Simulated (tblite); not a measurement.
## Run report: C7H10AlNS, geometry relaxation (part 1 of 4)

C7H10AlNS, computed with GFN2-xTB geometry optimisation, gas phase (tblite 0.8.0).

It belongs to a series of runs on one base structure; here: H on C replaced by C(S)CH3.

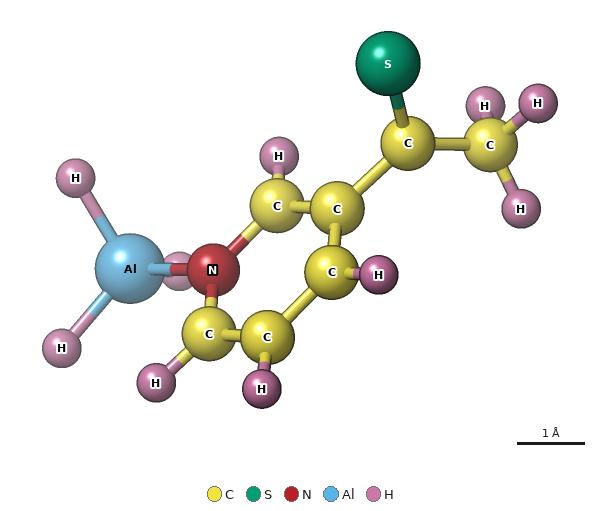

The starting structure (ball-and-stick view, seen at a tilt). Sticks mark near contacts.

Input
```
{"job": {"kind": "relax", "xc": "GFN2-xTB", "basis": "xTB"}, "charge": 0, "multiplicity": 1}
C     -2.931000    -1.147700    -0.480600
C     -2.204100    -0.243400     0.414800
S     -2.880300     0.255300     1.840800
C     -0.854000     0.258100     0.158600
C     -0.751700     1.547200    -0.300000
C      0.485600     2.104300    -0.582200
C      1.592600     1.309800    -0.358400
N      1.498900     0.040400     0.114100
Al     3.086300    -1.025800     0.401700
C      0.279800    -0.528100     0.386900
H     -4.026100    -1.003800    -0.196100
H     -2.750800    -2.233400    -0.237700
H     -2.871200    -0.903500    -1.531700
H     -1.637500     2.162100    -0.480500
H      0.592900     3.127200    -0.949600
H      2.592000     1.710600    -0.545500
H      4.366000    -0.131900     0.044700
H      3.016300    -2.374700    -0.415600
H      3.157900    -1.383200     1.959200
H      0.233200    -1.528700     0.754100
```

The first line tells a small driver script what to run in tblite; the rest is the geometry in Å.

Launched with:
```bash
OMP_NUM_THREADS=1 python <driver script> task.json out
```

The program's output
```
step      E/eV     max force
  0    -742.91587    2.959
  1    -743.19240    1.529
  2    -743.29962    1.031
  3    -743.42603    0.773
  4    -743.46389    0.388
  5    -743.48284    0.311
  6    -743.49452    0.302
  7    -743.50484    0.265
  8    -743.51326    0.193
  9    -743.52030    0.199
 10    -743.52784    0.220
 11    -743.53693    0.224
 12    -743.54615    0.218
 13    -743.55334    0.207
 14    -743.55840    0.147
 15    -743.56213    0.155
 16    -743.56493    0.158
 17    -743.56728    0.177
 18    -743.56943    0.149
 19    -743.57149    0.110
 20    -743.57326    0.099
 21    -743.57447    0.086
 22    -743.57530    0.068
 23    -743.57613    0.072
 24    -743.57712    0.078
 25    -743.57840    0.099
 26    -743.58027    0.124
 27    -743.58316    0.164
 28    -743.58714    0.181
 29    -743.59142    0.149
 30    -743.59516    0.145
 31    -743.59845    0.136
 32    -743.60162    0.120
 33    -743.60457    0.118
 34    -743.60710    0.119
 35    -743.60948    0.145
 36    -743.61223    0.132
 37    -743.61554    0.168
 38    -743.61895    0.155
 39    -743.62200    0.147
 40    -743.62492    0.151
 41    -743.62802    0.125
 42    -743.63104    0.125
 43    -743.63367    0.128
 44    -743.63558    0.169
 45    -743.63878    0.166
 46    -743.64225    0.134
 47    -743.64619    0.109
 48    -743.64763    0.103
 49    -743.64938    0.096
 50    -743.65138    0.104
 51    -743.65473    0.122
 52    -743.65810    0.152
 53    -743.66059    0.126
 54    -743.66206    0.095
 55    -743.66335    0.090
 56    -743.66481    0.086
 57    -743.66833    0.133
 58    -743.67157    0.149
 59    -743.67754    0.193
 60    -743.68403    0.177
 61    -743.68870    0.176
 62    -743.68842    0.413
 63    -743.69290    0.113
 64    -743.69477    0.102
 65    -743.69925    0.166
 66    -743.70177    0.124
 67    -743.70503    0.123
 68    -743.70778    0.096
 69    -743.71032    0.103
 70    -743.71251    0.116
 71    -743.71492    0.134
 72    -743.71740    0.116
 73    -743.72006    0.107
 74    -743.72321    0.112
 75    -743.72561    0.113
 76    -743.72906    0.129
 77    -743.73140    0.093
 78    -743.73294    0.074
 79    -743.73397    0.078
 80    -743.73506    0.068
 81    -743.73630    0.082
 82    -743.73751    0.094
 83    -743.73842    0.063
 84    -743.73894    0.075
 85    -743.73934    0.043
 86    -743.73969    0.040
 87    -743.74022    0.051
 88    -743.74061    0.049
 89    -743.74110    0.045
 90    -743.74154    0.045
 91    -743.74198    0.037
 92    -743.74232    0.042
 93    -743.74259    0.035
 94    -743.74285    0.035
 95    -743.74315    0.043
 96    -743.74348    0.040
 97    -743.74373    0.039
 98    -743.74391    0.034
 99    -743.74411    0.037
100    -743.74442    0.056
101    -743.74497    0.074
102    -743.74589    0.102
103    -743.74730    0.111
104    -743.74903    0.140
105    -743.75128    0.150
106    -743.75354    0.224
107    -743.75530    0.255
108    -743.75843    0.146
109    -743.76082    0.162
110    -743.76258    0.158
111    -743.76451    0.165
112    -743.76633    0.120
113    -743.76792    0.367
114    -743.77298    0.092
115    -743.77623    0.098
116    -743.77835    0.194
117    -743.77940    0.139
118    -743.78065    0.077
119    -743.78246    0.155
120    -743.78362    0.116
121    -743.78509    0.079
122    -743.78646    0.106
123    -743.78763    0.086
124    -743.78880    0.091
125    -743.79036    0.111
126    -743.79123    0.077
127    -743.79241    0.069
128    -743.79316    0.119
129    -743.79401    0.065
130    -743.79471    0.051
131    -743.79513    0.040
132    -743.79550    0.045
133    -743.79586    0.042
134    -743.79632    0.050
135    -743.79700    0.074
136    -743.79793    0.080
137    -743.79895    0.099
138    -743.79967    0.076
139    -743.80019    0.096
140    -743.80072    0.070
141    -743.80124    0.053
142    -743.80156    0.038
143    -743.80182    0.038
144    -743.80204    0.031
145    -743.80220    0.030
146    -743.80234    0.035
147    -743.80248    0.029
148    -743.80260    0.033
149    -743.80268    0.016
150    -743.80272    0.015
151    -743.80276    0.013
152    -743.80281    0.018
153    -743.80285    0.018
154    -743.80289    0.013
155    -743.80293    0.012
156    -743.80296    0.013
157    -743.80298    0.012
158    -743.80301    0.010
159    -743.80303    0.012
160    -743.80306    0.014
161    -743.80310    0.015
162    -743.80313    0.013
163    -743.80315    0.010
164    -743.80319    0.013
165    -743.80322    0.012
166    -743.80325    0.011
167    -743.80327    0.013
168    -743.80330    0.014
169    -743.80333    0.015
170    -743.80337    0.020
171    -743.80344    0.026
172    -743.80354    0.022
173    -743.80362    0.026
174    -743.80368    0.012
175    -743.80371    0.017
176    -743.80373    0.009
```

Trajectory as extended XYZ (Å, eV, eV/Å), 41 of the 177 frames kept, from step=0 to step=176
```
20
Properties=species:S:1:pos:R:3:forces:R:3 step=0 energy=-742.91587
C    -2.9310   -1.1477   -0.4806   -2.1400  -0.6570   0.7930
C    -2.2041   -0.2434    0.4148   -0.3140   0.1520   1.4740
S    -2.8803    0.2553    1.8408    0.2770  -0.1840  -0.6600
C    -0.8540    0.2581    0.1586   -0.1940  -1.2660   0.0330
C    -0.7517    1.5472   -0.3000    0.0240   1.5260  -0.6550
C     0.4856    2.1043   -0.5822    0.0040   0.0530   0.0980
C     1.5926    1.3098   -0.3584    0.1370  -1.0050   0.4390
N     1.4989    0.0404    0.1141   -1.5410   0.3680  -0.0730
Al    3.0863   -1.0258    0.4017    1.8620  -0.8620   0.6730
C     0.2798   -0.5281    0.3869    1.3580   2.4030  -1.0670
H    -4.0261   -1.0038   -0.1961    1.0450  -0.3020  -0.3940
H    -2.7508   -2.2334   -0.2377    0.2290   1.0530  -0.5380
H    -2.8712   -0.9035   -1.5317    0.5210  -0.2630  -0.1350
H    -1.6375    2.1621   -0.4805    0.1550  -0.3910   0.1800
H     0.5929    3.1272   -0.9496   -0.0770  -0.4630   0.1490
H     2.5920    1.7106   -0.5455   -0.1340  -0.5210   0.1410
H     4.3660   -0.1319    0.0447   -0.4890   0.2320  -0.2180
H     3.0163   -2.3747   -0.4156   -0.4870   0.2140  -0.2200
H     3.1579   -1.3832    1.9592   -0.5160   0.2270  -0.1330
H     0.2332   -1.5287    0.7541    0.2780  -0.3140   0.1120
20
Properties=species:S:1:pos:R:3:forces:R:3 step=4 energy=-743.46389
C    -2.9907   -1.1449   -0.4559    0.1110   0.0800   0.1020
C    -2.2210   -0.2694    0.4631    0.0280   0.3040   0.0100
S    -2.8835    0.2637    1.8501    0.0260   0.0030   0.1220
C    -0.8793    0.2506    0.1261    0.0610  -0.2090   0.0850
C    -0.7571    1.5660   -0.3207   -0.0920   0.0060  -0.0800
C     0.4941    2.0954   -0.5717   -0.2160  -0.1830   0.0270
C     1.5943    1.2901   -0.3445    0.0950   0.0470  -0.0340
N     1.4953    0.0509    0.1087    0.0000  -0.2990   0.1040
Al    3.2237   -1.0947    0.4527   -0.1830  -0.0310  -0.1120
C     0.2950   -0.4663    0.3484    0.0580   0.0520  -0.1250
H    -4.0363   -1.0247   -0.2099   -0.2910  -0.0970  -0.0560
H    -2.7253   -2.1806   -0.2777    0.1230  -0.2510   0.0010
H    -2.8280   -0.9329   -1.5073    0.1620   0.1060  -0.0560
H    -1.6484    2.1510   -0.4713   -0.0930   0.0950  -0.0210
H     0.5952    3.0998   -0.9399    0.0890   0.0990   0.0010
H     2.5898    1.6547   -0.5297    0.2740  -0.0820   0.0250
H     4.3288   -0.1001    0.0190    0.0710   0.2480  -0.1590
H     2.9675   -2.3555   -0.4405   -0.1680   0.0420  -0.1300
H     3.1069   -1.3634    1.9636   -0.1810   0.0180   0.3430
H     0.2738   -1.4789    0.7344    0.1250   0.0520  -0.0470
20
Properties=species:S:1:pos:R:3:forces:R:3 step=9 energy=-743.52030
C    -2.9897   -1.1455   -0.4441    0.1160   0.0650  -0.0010
C    -2.2334   -0.2470    0.4743    0.0720  -0.1530   0.0610
S    -2.8758    0.2706    1.8764    0.0220   0.0210  -0.0080
C    -0.8797    0.2446    0.1277   -0.0360   0.0010  -0.0250
C    -0.7670    1.5607   -0.3330    0.0970  -0.0370   0.0370
C     0.4933    2.0769   -0.5766    0.0700   0.0290  -0.0140
C     1.6081    1.2824   -0.3464   -0.0260  -0.0270  -0.0220
N     1.5042    0.0401    0.1041   -0.0740  -0.0430  -0.0320
Al    3.2059   -1.0923    0.4537   -0.0140   0.0910   0.0740
C     0.3015   -0.4704    0.3323   -0.1040  -0.0150   0.0470
H    -4.0541   -1.0535   -0.2325    0.0490  -0.0630  -0.0360
H    -2.7015   -2.1873   -0.2805    0.0530   0.0790   0.0320
H    -2.7930   -0.9141   -1.4911    0.0330   0.0300   0.0500
H    -1.6600    2.1600   -0.4738    0.1530  -0.0840  -0.0040
H     0.6092    3.0894   -0.9288    0.0280   0.0070  -0.0130
H     2.6217    1.6263   -0.5173   -0.0670  -0.0170   0.0290
H     4.3219   -0.0571   -0.0135   -0.1820  -0.0680   0.0180
H     2.9218   -2.3417   -0.4722   -0.0990   0.1210   0.0100
H     3.0602   -1.3523    2.0126   -0.0890   0.0730  -0.1620
H     0.3011   -1.4792    0.7256   -0.0010  -0.0110  -0.0420
20
Properties=species:S:1:pos:R:3:forces:R:3 step=13 energy=-743.55334
C    -2.9660   -1.1419   -0.4343    0.0120  -0.0400  -0.0010
C    -2.2274   -0.2560    0.5010    0.0080   0.1460  -0.0170
S    -2.8600    0.2805    1.8981   -0.0230  -0.0290   0.0340
C    -0.8823    0.2378    0.1309    0.0920  -0.0520   0.0620
C    -0.7447    1.5485   -0.3347   -0.0700  -0.0080   0.0050
C     0.5118    2.0672   -0.5854   -0.0390   0.0070   0.0470
C     1.6142    1.2641   -0.3537   -0.0180  -0.0190   0.0400
N     1.4887    0.0242    0.0900    0.0760  -0.0350   0.0560
Al    3.1629   -1.0586    0.4633   -0.0270  -0.1440  -0.1460
C     0.2901   -0.4855    0.3310    0.0810  -0.0200  -0.0500
H    -4.0390   -1.0955   -0.2635    0.0110   0.0800   0.1010
H    -2.6626   -2.1748   -0.2702    0.1220  -0.0840  -0.0450
H    -2.7512   -0.8811   -1.4673    0.0700  -0.0300  -0.0740
H    -1.6293    2.1488   -0.4795   -0.0370   0.0480  -0.0150
H     0.6303    3.0828   -0.9234    0.0090   0.0270  -0.0560
H     2.6318    1.5997   -0.4993    0.0110  -0.0180  -0.0300
H     4.2649   -0.0393   -0.0342   -0.0620  -0.0050   0.0700
H     2.8531   -2.2910   -0.4931   -0.0540   0.1130   0.0970
H     2.9936   -1.3203    2.0108   -0.0510   0.0680  -0.0720
H     0.3158   -1.4988    0.7105   -0.1100  -0.0050  -0.0060
20
Properties=species:S:1:pos:R:3:forces:R:3 step=18 energy=-743.56943
C    -2.9464   -1.1449   -0.4317    0.0810   0.0390   0.0150
C    -2.2231   -0.2454    0.5066    0.0960  -0.0420   0.0220
S    -2.8585    0.2773    1.9085   -0.0140  -0.0220  -0.0470
C    -0.8725    0.2381    0.1413   -0.0360   0.0260  -0.0070
C    -0.7428    1.5478   -0.3321    0.0070   0.0140   0.0380
C     0.5153    2.0639   -0.5807   -0.0270   0.0110  -0.0040
C     1.6154    1.2579   -0.3476    0.0130  -0.0210   0.0060
N     1.4943    0.0160    0.0901   -0.0880  -0.0270   0.0030
Al    3.1427   -1.0628    0.4496    0.0050   0.0390   0.0400
C     0.2961   -0.4956    0.3262   -0.0710   0.0420   0.0420
H    -4.0184   -1.0967   -0.2539    0.0300  -0.0200   0.0230
H    -2.6215   -2.1756   -0.2768    0.0330   0.0130   0.0020
H    -2.7232   -0.8794   -1.4640   -0.0080  -0.0200  -0.0170
H    -1.6265    2.1509   -0.4834    0.0050  -0.0160   0.0150
H     0.6387    3.0754   -0.9313    0.0040   0.0110  -0.0270
H     2.6342    1.5855   -0.4992    0.0140   0.0250  -0.0170
H     4.2313   -0.0334   -0.0275    0.0430   0.0060   0.0090
H     2.8077   -2.2634   -0.4925   -0.0560  -0.1200  -0.0680
H     2.9536   -1.2929    1.9923   -0.0310   0.0010   0.0130
H     0.2982   -1.5121    0.7030   -0.0010   0.0610  -0.0410
20
Properties=species:S:1:pos:R:3:forces:R:3 step=22 energy=-743.57530
C    -2.9254   -1.1449   -0.4299   -0.0100  -0.0410  -0.0170
C    -2.2111   -0.2465    0.5112   -0.0510   0.0030   0.0070
S    -2.8621    0.2707    1.9066   -0.0270  -0.0020   0.0280
C    -0.8719    0.2468    0.1472   -0.0020   0.0270   0.0140
C    -0.7422    1.5548   -0.3252    0.0140   0.0190  -0.0030
C     0.5169    2.0641   -0.5787    0.0020   0.0350  -0.0140
C     1.6156    1.2550   -0.3444   -0.0110   0.0140  -0.0350
N     1.4881    0.0128    0.0901    0.0270   0.0330  -0.0030
Al    3.1312   -1.0623    0.4457   -0.0170  -0.0570  -0.0320
C     0.2895   -0.4922    0.3300    0.0310   0.0170  -0.0110
H    -3.9962   -1.1003   -0.2428    0.0170  -0.0570  -0.0110
H    -2.5936   -2.1734   -0.2805    0.0260  -0.0200   0.0210
H    -2.7112   -0.8830   -1.4650    0.0050   0.0250  -0.0030
H    -1.6284    2.1516   -0.4816    0.0060   0.0270   0.0180
H     0.6426    3.0712   -0.9403    0.0110   0.0270  -0.0110
H     2.6352    1.5818   -0.5028   -0.0350  -0.0120   0.0040
H     4.2271   -0.0297   -0.0212    0.0200  -0.0430   0.0030
H     2.7757   -2.2742   -0.5035    0.0040   0.0110   0.0270
H     2.9284   -1.2802    1.9883   -0.0150  -0.0190   0.0180
H     0.2865   -1.5114    0.6938    0.0040   0.0120   0.0010
20
Properties=species:S:1:pos:R:3:forces:R:3 step=26 energy=-743.58027
C    -2.9057   -1.1557   -0.4309    0.0120   0.0290   0.0580
C    -2.2119   -0.2449    0.5180    0.0280   0.0440  -0.0270
S    -2.8758    0.2626    1.9118   -0.0060  -0.0230  -0.0360
C    -0.8733    0.2616    0.1574   -0.0060   0.0070  -0.0130
C    -0.7401    1.5685   -0.3183   -0.0360   0.0130   0.0050
C     0.5181    2.0759   -0.5832   -0.0250  -0.0190  -0.0090
C     1.6110    1.2588   -0.3539    0.0400   0.0430   0.0330
N     1.4866    0.0197    0.0876   -0.0360   0.0040  -0.0450
Al    3.1169   -1.0785    0.4373    0.0210   0.0670   0.1020
C     0.2878   -0.4808    0.3307   -0.0270  -0.0160  -0.0060
H    -3.9752   -1.1294   -0.2392   -0.0310  -0.0610  -0.0310
H    -2.5581   -2.1793   -0.2764    0.0380   0.0280  -0.0410
H    -2.6993   -0.8778   -1.4655    0.0110  -0.0430   0.0720
H    -1.6266    2.1637   -0.4719   -0.0220   0.0630   0.0150
H     0.6503    3.0804   -0.9533   -0.0180  -0.0200   0.0140
H     2.6298    1.5781   -0.5068    0.0840   0.0520  -0.0520
H     4.2315   -0.0465   -0.0156   -0.0430  -0.1060  -0.0020
H     2.7483   -2.2847   -0.5063    0.0030  -0.0140  -0.0010
H     2.9002   -1.2786    1.9902   -0.0030  -0.0340  -0.0700
H     0.2805   -1.5023    0.6852    0.0150  -0.0150   0.0350
20
Properties=species:S:1:pos:R:3:forces:R:3 step=31 energy=-743.59845
C    -2.8308   -1.1885   -0.4117   -0.0150  -0.0260  -0.0480
C    -2.2091   -0.2249    0.5360   -0.0440  -0.0520   0.0110
S    -2.9312    0.2268    1.9177    0.0240   0.0890   0.0120
C    -0.8824    0.3198    0.1849   -0.0230  -0.0120  -0.0620
C    -0.7440    1.6274   -0.2919    0.0230  -0.0200  -0.0190
C     0.5175    2.1119   -0.5983    0.0350  -0.0240   0.0670
C     1.6101    1.2877   -0.3780   -0.0040  -0.0390  -0.0290
N     1.4721    0.0477    0.0611    0.0570   0.0040   0.0280
Al    3.0591   -1.1177    0.4386   -0.1040  -0.0330  -0.0810
C     0.2730   -0.4404    0.3261    0.0250   0.0260  -0.0460
H    -3.9023   -1.2689   -0.2371    0.0480   0.0320   0.0510
H    -2.3980   -2.1825   -0.2794    0.0730   0.0540   0.0030
H    -2.6463   -0.8796   -1.4390    0.0130  -0.0360  -0.0540
H    -1.6251    2.2393   -0.4263    0.0390  -0.0020   0.0170
H     0.6644    3.1063   -0.9938   -0.0850  -0.0370   0.0700
H     2.6363    1.5899   -0.5488   -0.0880   0.0250  -0.0410
H     4.2279   -0.1637    0.0046    0.0180   0.0050  -0.0380
H     2.6487   -2.3199   -0.5067    0.0140   0.0420   0.0420
H     2.7903   -1.2917    1.9699   -0.0140  -0.0570   0.1020
H     0.2646   -1.4685    0.6691    0.0070   0.0620   0.0160
```

Time and hardware: the GFN2-xTB geometry optimisation behind this (20 atoms in its input) took 1.5 s of wall time on one thread of Arm Neoverse V2, with a peak memory of 0.18 GiB. The host was shared with other jobs, which can slow a run.
